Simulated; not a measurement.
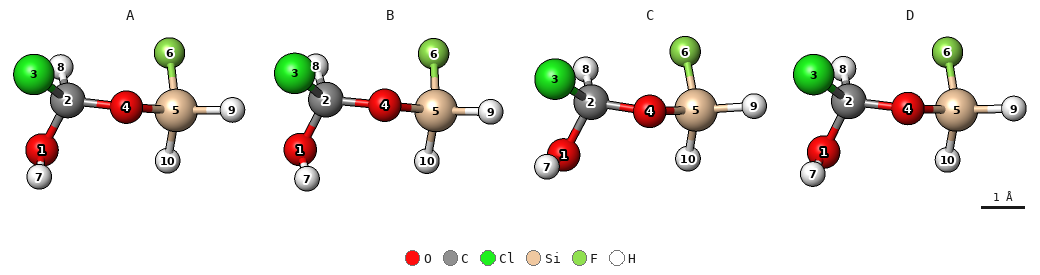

4 geometries from one relaxation of CH$_{4}$ClFO$_{2}$Si, in shuffled order. Style: ball-and-stick. Shown at a tilt.

The run prepares the start of a later molecular dynamics calculation, from a guessed geometry.

These are results of an electronic-structure code, RKS BLYP/def2-SVP, not measurements. Settings: no spin polarisation; force threshold 0.02 eV/Å; at most 40 steps.

Q: Put them in the order of the run, from the start to the converged end.

A: C, D, A, B. They are steps 0, 2, 3, 8, at +54.6 kJ/mol, +9.14 kJ/mol, +5.61 kJ/mol relative to the last. H7 moves most after the best rigid fit: 0.56 Å. By element the largest moves are H 0.56 Å, Cl 0.25 Å, F 0.24 Å, O 0.23 Å, C 0.15 Å, Si 0.02 Å. Near-neighbour distances that change, for instance: C2–Cl3 1.749 → 1.860 Å, O1–C2 1.435 → 1.377 Å, O1–H7 0.929 → 0.982 Å, C2–O4 1.445 → 1.401 Å. Among the angles between lasting bonds that change: C2–O4–Si5 112.0° → 126.5°, O1–C2–Cl3 103.7° → 111.5°, O1–C2–H8 113.8° → 107.6°. Among other motions, groups turn about O1–C2 by about 35°. The energy falls by 54.6 kJ/mol in 7 accepted moves (8 points after the start). Largest force component: 3.2 eV/Å at the start, 0.0081 eV/Å at the end. The line search rejected the trial step at point 4 of the run, counted from 0. The run took 31 s on 2 threads of Arm Neoverse N1 (shared host), peak memory 0.17 GiB.
